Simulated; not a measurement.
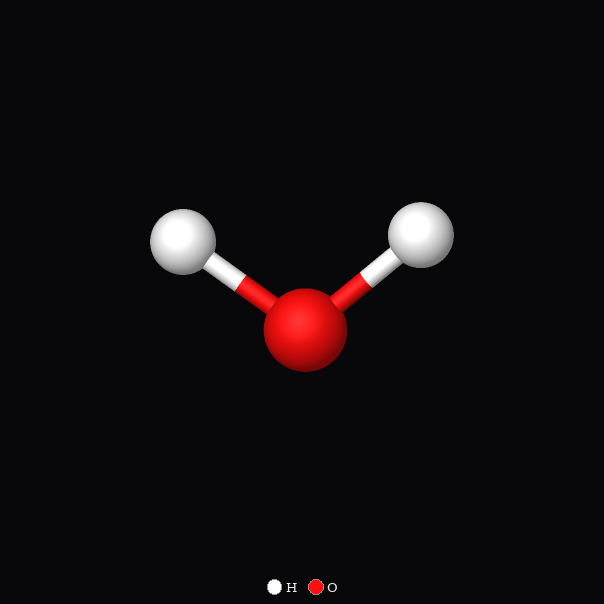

Ball-and-stick drawing of a structure. Every bond is drawn as one stick, whatever its order.

The computed structure is the end point of a PBE0-D4/def2-TZVP optimisation.

**Which formula does it have?**

H2O, 3 atoms: 2 hydrogen and 1 oxygen.

**How many bonds of each kind are drawn?**

2 O–H. Sticks follow a distance rule.

More results for the same structure follow; atom numbers are the same in all pictures, views and colours differ.

**Shape**

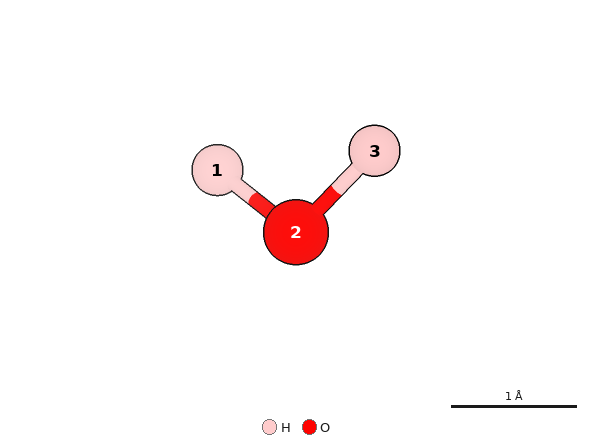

**How are the neighbours of atom 2 arranged?**

O2 has 2 neighbours (H1 at 0.96, H3 at 0.96 Å); the arrangement is bent.

**Electronic properties**

Level of theory: RKS PBE0-D4/def2-TZVPP.

Computed properties:

- HOMO energy (Kohn–Sham orbital): −8.90 eV
- LUMO energy (Kohn–Sham orbital): 0.85 eV
- HOMO–LUMO gap: 9.75 eV

**Charges**

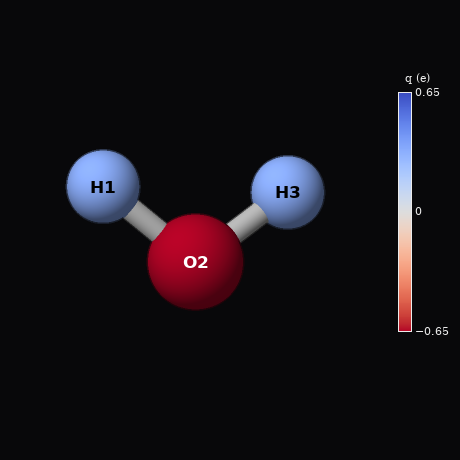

Atoms are coloured by their Mulliken charges. Level of theory: RKS PBE0-D4/def2-TZVP.

List the Mulliken charges.

```json
{"atom": "H1", "value (e)": "0.32"}
{"atom": "O2", "value (e)": "−0.65"}
{"atom": "H3", "value (e)": "0.32"}
```

**Dipole moment**

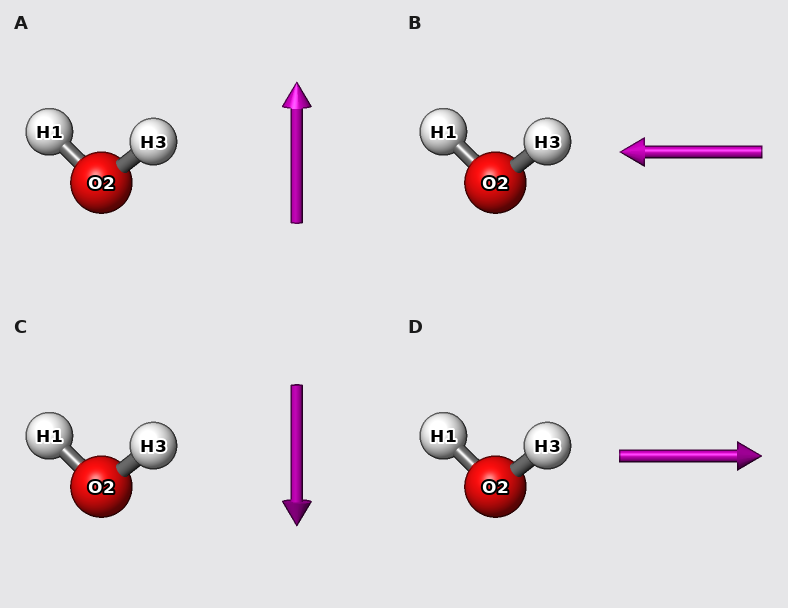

The same molecule four times, each with an arrow. Level of theory: RKS PBE0-D4/def2-TZVP.

**Which arrow points along the dipole moment, from the negative to the positive end?**

A. The dipole moment is 2.07 D; it points from the side of O2 to the side of H1, H3 (the outermost atoms at the two ends).

Mulliken values depend strongly on the basis set and can even reverse the polarity of a bond.

Wall time of the runs with 3 atoms in the input: PBE0-D4/def2-TZVPP, 0.15 s; PBE0-D4/def2-TZVP vibrational analysis, 0.6 s; PBE0-D4/def2-TZVP relaxation, 0.65 s. They ran on 4 threads (processor not recorded). This isn't a like-for-like benchmark. The program was a development build.
